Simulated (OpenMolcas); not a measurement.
# Si2NH5F (SMILES N[Si](F)[SiH3]): a chain of runs

Wanted: the energy (ROHF/ANO-RCC-MB), then a single-point energy (CASSCF(3,3)/ANO-RCC-VDZP), then an energy scan (CASPT2(3,3)/ANO-RCC-VDZP), then the energy along one coordinate (SC-NEVPT2(3,3)/ANO-RCC-VDZP), then the energy along one coordinate (MC-PDFT[tPBE](3,3)/ANO-RCC-VDZP) of Si2NH5F. 

Program for the calculation: OpenMolcas 26.06.

### 1 The structure to begin with

Si2NH5F: 9 atoms, total charge 0, spin state doublet. As SMILES, `N[Si](F)[SiH3]`. The coordinates come from a PBE0-D4/def2-TZVP relaxation. This is one conformer, not always the lowest.

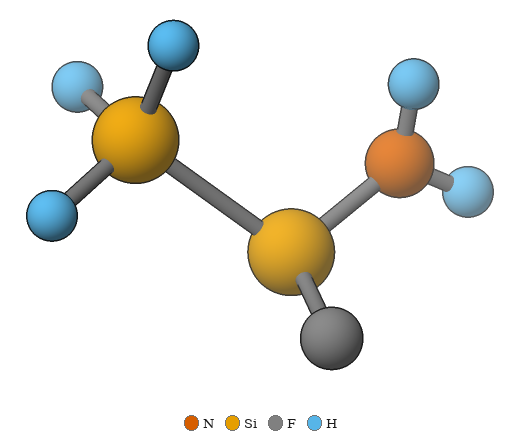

Viewed from a chosen angle; nitrogen orange, silicon amber, fluorine grey, hydrogen blue.

### 2 The energy at ROHF/ANO-RCC-MB (DKH2) (run 1)

Contents of mol.xyz:

```xyz
9

N     -0.977000     1.372900    -0.683600
Si    -0.847900    -0.322400    -0.578100
F     -0.495500    -1.010700    -1.997200
Si     0.823900    -0.883000     0.969100
H     -1.742300     1.833700    -1.147400
H     -0.198200     1.993200    -0.528800
H      1.132000    -2.331800     0.856500
H      2.078500    -0.103500     0.756900
H      0.315000    -0.594800     2.335600
```

Contents of step1.inp:

```
* FH5NSi2 Hartree-Fock

&gateway
 coord=mol.xyz
 basis=ANO-RCC-MB
 group=NoSym

&seward

&scf
 uhf
 spin=2
 prorbitals=0

&rasscf
 fileorb=$Project.UnaOrb
 spin=2
 nactel=1 0 0
 inactive=24
 ras2=1
 outorbitals=Canonical
 orblisting=Nothing
```

Started as:

```console
export MOLCAS_MEM=1860
pymolcas step1.inp > step1.log
```

The program printed, shortened:

```text
--- Start Module: gateway ---
[...]
--- Stop Module: gateway /rc=_RC_ALL_IS_WELL_ ---
[...]
      Basis functions           33
[...]
--- Start Module: scf ---
[...]
       Convergence after  11 Iterations
[...]
::    Total SCF energy                               -735.7730519656
[...]
      Total spin, S                                     0.5014180637
[...]
--- Stop Module: scf /rc=_RC_ALL_IS_WELL_ ---
--- Start Module: rasscf ---
[...]
      Number of active orbitals                  1
[...]
      Spin quantum number                      0.5
[...]
      Active orbitals                            1
[...]
      Number of CSFs                             1
[...]
      Number of root(s) required                 1
[...]
      Convergence after  7 iterations
[...]
      printout of CI-coefficients larger than  0.05 for root  1
      energy=    -735.772439
      conf/sym  1     Coeff  Weight
             1  u   1.00000 1.00000
      Natural orbitals and occupation numbers for root  1
      sym 1:   1.000000
      ************************************************************************************************************************
      *                                                    Final results                                                     *
[...]
::    RASSCF root number  1 Total energy:   -735.77243932
[...]
      Total electronic charge=   49.000000
      Total            charge=   -0.000000
[...]
      Dipole Moment (debye):
      Origin of the operator (angstrom)=   -0.2359   -0.3500   -0.3648
                   X= -9.7374E-01               Y=  1.7773E+00               Z=  9.3807E-01           Total=  2.2331E+00
      Quadrupole Moment (debye*angstrom):
[...]
--- Stop Module: rasscf /rc=_RC_ALL_IS_WELL_ ---
[...]
```

Wall time 2.7 s (1 thread of Intel Xeon 6975P-C (Granite Rapids), shared host); peak memory 0.38 GiB.

### 3 The energy at CASSCF(3,3)/ANO-RCC-VDZP (DKH2, RICD fitting) (run 2)

mol.xyz is that of step 2.

Contents of step2.input:

```
* FH5NSi2 CASSCF

&GATEWAY
  COORD = mol.xyz
  BASIS = ANO-RCC-MB
  GROUP = NoSym

&SEWARD

&RASSCF
  FILEORB = $CurrDir/step1.RasOrb
  ALTER = 1
  1 15 24
  SPIN = 2
  NACTEL = 3 0 0
  INACTIVE = 23
  RAS2 = 3
  ORBLISTING = Nothing
>>> COPY $Project.RunFile RUNFIL1
>>> COPY $Project.RasOrb INPORB

&GATEWAY
  COORD = mol.xyz
  BASIS = ANO-RCC-VDZP
  GROUP = NoSym
  RICD

&SEWARD
>>> COPY $Project.RunFile RUNFIL2

&EXPBAS

&RASSCF
  FILEORB = $Project.ExpOrb
  SPIN = 2
  NACTEL = 3 0 0
  INACTIVE = 23
  RAS2 = 3
  ORBLISTING = Nothing
```

Started as:

```console
export MOLCAS_MEM=1860
pymolcas step2.input > step2.log
```

The program printed, shortened:

```text
--- Start Module: gateway ---
[...]
      Basis functions           33
[...]
      Number of active orbitals                  3
[...]
      Spin quantum number                      0.5
[...]
      Active orbitals                            3
[...]
      Number of CSFs                             8
[...]
      Number of root(s) required                 1
[...]
      Convergence after 11 iterations
[...]
      printout of CI-coefficients larger than  0.05 for root  1
      energy=    -735.779417
      conf/sym  111     Coeff  Weight
             1  2u0   0.99562 0.99126
             8  0u2   0.08182 0.00669
      Natural orbitals and occupation numbers for root  1
      sym 1:   1.983401   1.000335   0.016264
      ************************************************************************************************************************
      *                                                    Final results                                                     *
[...]
::    RASSCF root number  1 Total energy:   -735.77941733
[...]
      Basis functions           89
[...]
      Convergence after 17 iterations
[...]
::    RASSCF root number  1 Total energy:   -736.12336778
[...]
      Total electronic charge=   49.000000
      Total            charge=   -0.000000
[...]
```

Wall time 7.8 s (1 thread of Intel Xeon 6975P-C (Granite Rapids), shared host); peak memory 0.38 GiB.

(Continued in part 2 of 4.)
